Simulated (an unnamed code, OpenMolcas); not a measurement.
A ladder of methods for NO+ (nitrosonium)

The species is NO+ (2 atoms), meant as a singlet with charge +1. As SMILES, `N#[O+]`. The bond length is the measured one.

```jsonl
{"atom": "N", "x (Å)": "0.0000", "y (Å)": "0.0000", "z (Å)": "0.0000"}
{"atom": "O", "x (Å)": "0.0000", "y (Å)": "0.0000", "z (Å)": "1.0632"}
```

Quantity: the energy change with the N1–O2 bond stretched from 1.063 to 2.126 Å, in eV. The values are calculated.

```json
{"level": "SVWN5/STO-3G (restricted)", "kind": "LDA", "program": "OpenMolcas", "value (eV)": "7.81", "less FCI/STO-3G": "+3.86", "CPU time (all runs)": "-"}
{"level": "PBE/STO-3G (restricted)", "kind": "GGA", "program": "unnamed code", "value (eV)": "7.18", "less FCI/STO-3G": "+3.23", "CPU time (all runs)": "1.2 s"}
{"level": "r2SCAN/STO-3G (restricted)", "kind": "meta-GGA", "program": "OpenMolcas", "value (eV)": "8.45", "less FCI/STO-3G": "+4.50", "CPU time (all runs)": "-"}
{"level": "M06-2X/STO-3G (restricted)", "kind": "hybrid meta-GGA", "program": "OpenMolcas", "value (eV)": "11.38", "less FCI/STO-3G": "+7.43", "CPU time (all runs)": "-"}
{"level": "CAM-B3LYP/STO-3G (restricted)", "kind": "range-separated hybrid", "program": "unnamed code", "value (eV)": "10.10", "less FCI/STO-3G": "+6.15", "CPU time (all runs)": "1.1 s"}
{"level": "B2PLYP/STO-3G (restricted)", "kind": "double hybrid", "program": "OpenMolcas", "value (eV)": "10.03", "less FCI/STO-3G": "+6.08", "CPU time (all runs)": "-"}
{"level": "MP2/STO-3G (restricted)", "kind": "perturbation theory", "program": "unnamed code", "value (eV)": "11.79", "less FCI/STO-3G": "+7.84", "CPU time (all runs)": "0.25 s"}
{"level": "CISD/STO-3G (restricted)", "kind": "coupled cluster or CI", "program": "OpenMolcas", "value (eV)": "7.28", "less FCI/STO-3G": "+3.33", "CPU time (all runs)": "-"}
{"level": "FCI/STO-3G", "kind": "exact in the basis", "program": "unnamed code", "value (eV)": "3.95", "less FCI/STO-3G": "0.00", "CPU time (all runs)": "0.76 s"}
```

FCI/STO-3G is exact within its basis and frozen core, so for wave-function methods in that basis the difference is their error; functionals converge differently with the basis, so for them it is only a difference. The first shape isn't each level's own minimum. The values span 3.95 to 11.79 eV. All rows use very small basis sets, so even the best lies far from the true value. CPU times are rough (shared hosts): they show what a rung costs within a factor of a few.

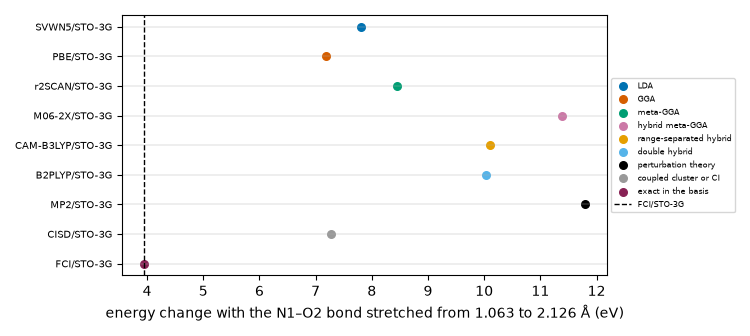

The values of the table, level by level.

Hardware used for the timed runs behind this: one thread of Arm Neoverse V1. The machines were shared with other jobs.
